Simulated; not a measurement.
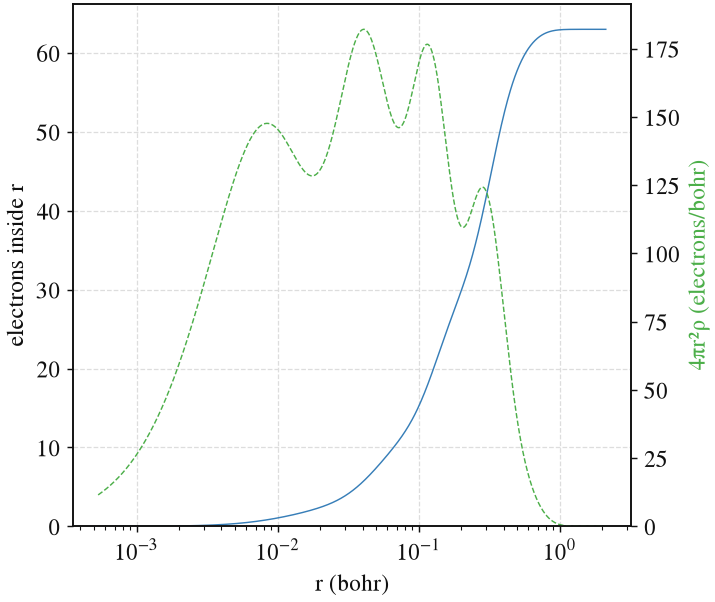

System: the plutonium ion Pu³¹⁺, configuration [Kr] 4d10 4f14 5s2 5p1 (5p1/2: 1). Method: Dirac Kohn-Sham, BLYP, spin-unpolarised, spherical densities, point nucleus; computed with the in-house radial solver.

The plot shows the number of electrons inside radius r (solid) and the radial density 4πr²ρ (dashed).

> Describe it and give its main numbers.

The count levels off at 63 electrons. Half of them lie within 0.215 bohr, 90 % within 0.475 bohr and 99 % within 0.764 bohr. The radial density has minima at 0.0176, 0.0726 and 0.207 bohr, where the count stands at 2.1, 10.9 and 30.6; these part the shells that the density resolves.

Run time: the run behind this took 0.17 s on one thread (processor not recorded).
